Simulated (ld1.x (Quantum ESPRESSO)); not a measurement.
## Run report: Bi, pseudopotential generation

- system: bismuth (Bi, Z = 83), core [Xe] 4f14, reference valence 5d10 6s1.5 6p3.5, valence charge 15.
- method: PAW potential, Wu–Cohen, scalar-relativistic, made with ld1.x (Quantum ESPRESSO) 7.5

### Input
```
 &input
   title='Bi', zed=83., rel=1, dft='WC', iswitch=3,
   config='[Xe] 4f14 5d10 5f-2 6s1.5 6p3.5',
   nld=4, rlderiv=2.40, eminld=-4.0, emaxld=5.0, deld=0.02
 /
 &inputp
   pseudotype=3, lpaw=.true., tm=.true., lloc=3,
   nlcc=.true., new_core_ps=.true.,
   which_augfun='PSQ', rmatch_augfun_nc=.true.,
   file_pseudopw='Bi.UPF', file_wfcaegen='ae.wfc', file_wfcncgen='nc.wfc', file_beta='beta', file_chi='chi', file_wfcusgen='us.wfc'
 /
7
6S  1  0   1.50   0.00  1.55  1.75  0.0
6S  1  0   0.00   1.55  1.55  1.75  0.0
6P  2  1   3.50   0.00  1.95  2.20  0.0
6P  2  1   0.00   3.15  1.95  2.20  0.0
5D  3  2  10.00   0.00  1.10  1.20  0.0
5D  3  2   0.00   0.80  1.10  1.20  0.0
5F  4  3  -2.00  -0.15  1.70  1.70  0.0
 &test
   configts(1)='5d10 6s1.5 6p3.5'
 /
```

Hardware: 1 CPU thread, shared host.

Launched with:
```bash
ld1.x < Bi.in > Bi.out
```

### Log
```
     Program LD1 v.7.5
     --------------------------- All-electron run ----------------------------

     Bi
     scalar relativistic calculation

     atomic number is 83.00
     dft =WC   lsd =0 sic =0 latt =0  beta=0.20 tr2=1.0E-14
     Exchange-correlation= WC
                           (   1   4  11   4   0   0   0)
     mesh =1283 r(mesh) = 100.09897 a.u. xmin = -7.00 dx = 0.01250
     1 Ry =  13.60569312 eV, c = 137.03599908

     n l     nl                  e(Ry)          e(Ha)          e(eV)
     1 0     1S 1( 2.00)     -6665.0321     -3332.5161    -90682.3819
     2 0     2S 1( 2.00)     -1197.5445      -598.7723    -16293.4235
     2 1     2P 1( 6.00)     -1024.2716      -512.1358    -13935.9257
     3 0     3S 1( 2.00)      -289.1113      -144.5557     -3933.5598
     3 1     3P 1( 6.00)      -239.6224      -119.8112     -3260.2295
     4 0     4S 1( 2.00)       -66.3952       -33.1976      -903.3530
     4 1     4P 1( 6.00)       -50.1835       -25.0917      -682.7812
     3 2     3D 1(10.00)      -189.9555       -94.9777     -2584.4761
     5 0     5S 1( 2.00)       -11.6629        -5.8315      -158.6822
     5 1     5P 1( 6.00)        -7.1066        -3.5533       -96.6905
     4 2     4D 1(10.00)       -31.6689       -15.8345      -430.8775
     4 3     4F 1(14.00)       -11.2823        -5.6412      -153.5039
     5 2     5D 1(10.00)        -2.0466        -1.0233       -27.8454
     6 0     6S 1( 1.50)        -1.1071        -0.5535       -15.0623
     6 1     6P 1( 3.50)        -0.3633        -0.1817        -4.9434

     final scf error:  5.5E-15 reached in  29 iterations

     Etot =  -43058.451323 Ry,  -21529.225661 Ha, -585840.075048 eV

     Ekin =   48859.023885 Ry,   24429.511942 Ha,  664760.885266 eV
     Encl = -107651.289043 Ry,  -53825.644521 Ha,-1464670.403013 eV
     Eh   =   16520.102440 Ry,    8260.051220 Ha,  224767.444161 eV
     Exc  =    -786.288605 Ry,    -393.144302 Ha,  -10698.001462 eV

     normalization and overlap integrals

     s(1S/1S) =  1.000000  <r> =   0.0158  <r2> =    0.0003  r(max) =   0.0096
     s(2S/2S) =  1.000000  <r> =   0.0665  <r2> =    0.0052  r(max) =   0.0561
     s(2P/2P) =  1.000000  <r> =   0.0605  <r2> =    0.0045  r(max) =   0.0471
     s(3S/3S) =  1.000000  <r> =   0.1716  <r2> =    0.0337  r(max) =   0.1582
     s(3P/3P) =  1.000000  <r> =   0.1737  <r2> =    0.0350  r(max) =   0.1582
     s(4S/4S) =  1.000000  <r> =   0.3770  <r2> =    0.1604  r(max) =   0.3565
     s(4P/4P) =  1.000000  <r> =   0.4026  <r2> =    0.1841  r(max) =   0.3748
     s(3D/3D) =  1.000000  <r> =   0.1575  <r2> =    0.0290  r(max) =   0.1295
     s(5S/5S) =  1.000000  <r> =   0.8304  <r2> =    0.7723  r(max) =   0.7739
     s(5P/5P) =  1.000000  <r> =   0.9477  <r2> =    1.0120  r(max) =   0.8553
     s(4D/4D) =  1.000000  <r> =   0.4225  <r2> =    0.2059  r(max) =   0.3795
     s(4F/4F) =  1.000000  <r> =   0.4410  <r2> =    0.2322  r(max) =   0.3434
     s(5D/5D) =  1.000000  <r> =   1.2328  <r2> =    1.7598  r(max) =   1.0316
     s(6S/6S) =  1.000000  <r> =   2.1576  <r2> =    5.2678  r(max) =   1.8564
     s(6P/6P) =  1.000000  <r> =   2.9884  <r2> =   10.3202  r(max) =   2.4441

     ------------------------ End of All-electron run ------------------------

     --------------------- Generating PAW atomic setup --------------------

      Generating local pot.: lloc=3, matching radius rcloc =   1.7000

      Computing core charge for nlcc:

       r > 0.86 : true rho core
      Core charge pseudized with two Bessel functions
      Integrated core pseudo-charge :  21.20
      Wfc-us  6S rcutus= 1.744  Estimated cut-off energy=    14.11 Ry
      Wfc-us  6S rcutus= 1.744  Estimated cut-off energy=    17.73 Ry
      Wfc-us  6P rcutus= 2.184  Estimated cut-off energy=    15.29 Ry
      Wfc-us  6P rcutus= 2.184  Estimated cut-off energy=    22.42 Ry
      Wfc-us  5D rcutus= 1.199  Estimated cut-off energy=    79.12 Ry
      Wfc-us  5D rcutus= 1.199  Estimated cut-off energy=    86.57 Ry

     Required augmentation: PSQ   radius:    2.200000

     Q pseudized with Bessel functions
     Expected ecutrho=     348.9462 due to l1=  2   l2=  2

     Estimated PAW energy = -902.973692 Ryd

     The PAW screened D coefficients
     1.13506     1.28522     0.00000     0.00000     0.00000     0.00000
     1.28522     1.45268     0.00000     0.00000     0.00000     0.00000
     0.00000     0.00000     0.64008     1.00805     0.00000     0.00000
     0.00000     0.00000     1.00805     1.65221     0.00000     0.00000
     0.00000     0.00000     0.00000     0.00000     0.27824     0.19635
     0.00000     0.00000     0.00000     0.00000     0.19635     0.13321

     The PAW descreened D coefficients (US)
     2.20279     2.08837     0.00000     0.00000     0.00000     0.00000
     2.08837     1.97891     0.00000     0.00000     0.00000     0.00000
     0.00000     0.00000     1.13328     1.06432     0.00000     0.00000
     0.00000     0.00000     1.06432     0.89033     0.00000     0.00000
     0.00000     0.00000     0.00000     0.00000    -0.53181    -0.46555
     0.00000     0.00000     0.00000     0.00000    -0.46555    -0.39491

     ------------------- End of pseudopotential generation -------------------

     --------------------------- All-electron run ----------------------------

     Bi
     scalar relativistic calculation

     atomic number is 83.00
     dft = SLA  PW   WCX  PBC   lsd =0 sic =0 latt =0  beta=0.20 tr2=1.0E-14
     Exchange-correlation=  SLA  PW   WCX  PBC
                           (   1   4  11   4   0   0   0)
     mesh =1283 r(mesh) = 100.09897 a.u. xmin = -7.00 dx = 0.01250
     1 Ry =  13.60569312 eV, c = 137.03599908

     n l     nl                  e(Ry)          e(Ha)          e(eV)
     1 0     1S 1( 2.00)     -6665.0321     -3332.5161    -90682.3819
     2 0     2S 1( 2.00)     -1197.5445      -598.7723    -16293.4235
     2 1     2P 1( 6.00)     -1024.2716      -512.1358    -13935.9257
     3 0     3S 1( 2.00)      -289.1113      -144.5557     -3933.5598
     3 1     3P 1( 6.00)      -239.6224      -119.8112     -3260.2295
     4 0     4S 1( 2.00)       -66.3952       -33.1976      -903.3530
     4 1     4P 1( 6.00)       -50.1835       -25.0917      -682.7812
     3 2     3D 1(10.00)      -189.9555       -94.9777     -2584.4761
     5 0     5S 1( 2.00)       -11.6629        -5.8315      -158.6822
     5 1     5P 1( 6.00)        -7.1066        -3.5533       -96.6905
     4 2     4D 1(10.00)       -31.6689       -15.8345      -430.8775
     4 3     4F 1(14.00)       -11.2823        -5.6412      -153.5039
     5 2     5D 1(10.00)        -2.0466        -1.0233       -27.8454
     6 0     6S 1( 1.50)        -1.1071        -0.5535       -15.0623
     6 1     6P 1( 3.50)        -0.3633        -0.1817        -4.9434

     final scf error:  5.5E-15 reached in  29 iterations

     Etot =  -43058.451323 Ry,  -21529.225661 Ha, -585840.075048 eV

     Ekin =   48859.023885 Ry,   24429.511942 Ha,  664760.885266 eV
     Encl = -107651.289043 Ry,  -53825.644521 Ha,-1464670.403013 eV
     Eh   =   16520.102440 Ry,    8260.051220 Ha,  224767.444161 eV
     Exc  =    -786.288605 Ry,    -393.144302 Ha,  -10698.001462 eV

     normalization and overlap integrals

     s(1S/1S) =  1.000000  <r> =   0.0158  <r2> =    0.0003  r(max) =   0.0096
     s(2S/2S) =  1.000000  <r> =   0.0665  <r2> =    0.0052  r(max) =   0.0561
     s(2P/2P) =  1.000000  <r> =   0.0605  <r2> =    0.0045  r(max) =   0.0471
     s(3S/3S) =  1.000000  <r> =   0.1716  <r2> =    0.0337  r(max) =   0.1582
     s(3P/3P) =  1.000000  <r> =   0.1737  <r2> =    0.0350  r(max) =   0.1582
     s(4S/4S) =  1.000000  <r> =   0.3770  <r2> =    0.1604  r(max) =   0.3565
     s(4P/4P) =  1.000000  <r> =   0.4026  <r2> =    0.1841  r(max) =   0.3748
     s(3D/3D) =  1.000000  <r> =   0.1575  <r2> =    0.0290  r(max) =   0.1295
     s(5S/5S) =  1.000000  <r> =   0.8304  <r2> =    0.7723  r(max) =   0.7739
     s(5P/5P) =  1.000000  <r> =   0.9477  <r2> =    1.0120  r(max) =   0.8553
     s(4D/4D) =  1.000000  <r> =   0.4225  <r2> =    0.2059  r(max) =   0.3795
     s(4F/4F) =  1.000000  <r> =   0.4410  <r2> =    0.2322  r(max) =   0.3434
     s(5D/5D) =  1.000000  <r> =   1.2328  <r2> =    1.7598  r(max) =   1.0316
     s(6S/6S) =  1.000000  <r> =   2.1576  <r2> =    5.2678  r(max) =   1.8564
     s(6P/6P) =  1.000000  <r> =   2.9884  <r2> =   10.3202  r(max) =   2.4441

     ------------------------ End of All-electron run ------------------------

     Computing logarithmic derivative in   2.39870

       Warning: n=1, l=0 expected 0 nodes, found 1
       Setting wfc to zero for this iteration
       (This warning will only be printed once per wavefunction)

       Zero norm: self consistency problem; state:  2 (l=  0, j=0.0)
       Zero norm: self consistency problem; state:  2 (l=  0, j=0.0)
       Zero norm: self consistency problem; state:  2 (l=  0, j=0.0)

       Warning: n=2, l=1 expected 0 nodes, found 1
       Setting wfc to zero for this iteration
       (This warning will only be printed once per wavefunction)

       Zero norm: self consistency problem; state:  3 (l=  1, j=0.0)
       Zero norm: self consistency problem; state:  2 (l=  0, j=0.0)
       Zero norm: self consistency problem; state:  2 (l=  0, j=0.0)
       Zero norm: self consistency problem; state:  2 (l=  0, j=0.0)

       Warning: n=3, l=2 expected 0 nodes, found 1
       Setting wfc to zero for this iteration
       (This warning will only be printed once per wavefunction)

       Zero norm: self consistency problem; state:  1 (l=  2, j=0.0)
       Zero norm: self consistency problem; state:  2 (l=  0, j=0.0)
       Zero norm: self consistency problem; state:  3 (l=  1, j=0.0)
       Zero norm: self consistency problem; state:  1 (l=  2, j=0.0)
       Zero norm: self consistency problem; state:  2 (l=  0, j=0.0)

 %%%%%%%%%%%%%%%%%%%%%%%%%%%%%%%%%%%%%%%%%%%%%%%%%%%%%%%%%%%%%%%%%%%%%%%%%%%%%%
     Error in routine new_paw_hamiltonian (1):
     negative rho
 %%%%%%%%%%%%%%%%%%%%%%%%%%%%%%%%%%%%%%%%%%%%%%%%%%%%%%%%%%%%%%%%%%%%%%%%%%%%%%

     stopping ...
```

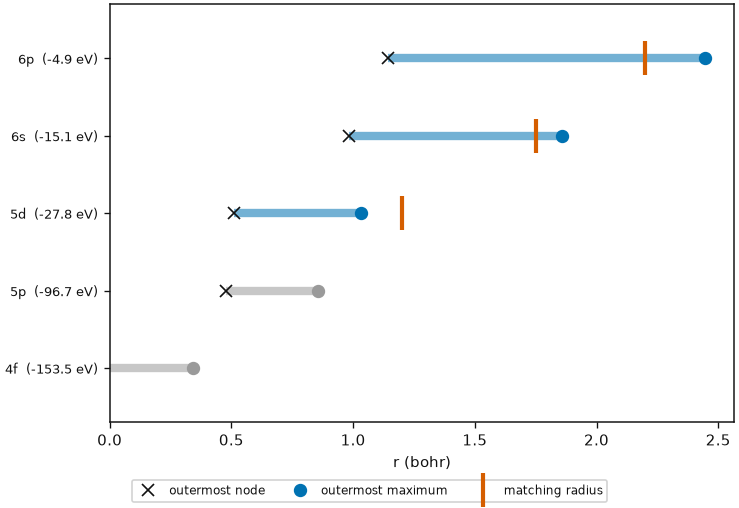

Figure 1. Outer shells of the all-electron reference atom: each bar runs from the outermost node (or the nucleus) to the outermost maximum of u(r); the tick is the radius chosen for the pseudo-wave. Shells without a tick have no pseudo-wave of their own. Levels, nodes and maxima are from ld1.x, scalar-relativistic.

- Radii against the shells: 5d: 1.20 bohr, outside the maximum; 6s: 1.75 bohr, between node and maximum; 6p: 2.20 bohr, between node and maximum.

### Outcome

- outcome: ended with an error
- wall time: 0.68 s

### Diagnosis

The generator stopped with the message “new_paw_hamiltonian: negative rho”. In words: the spherical valence density built from the smooth waves and the augmentation charge turned negative at some radius.
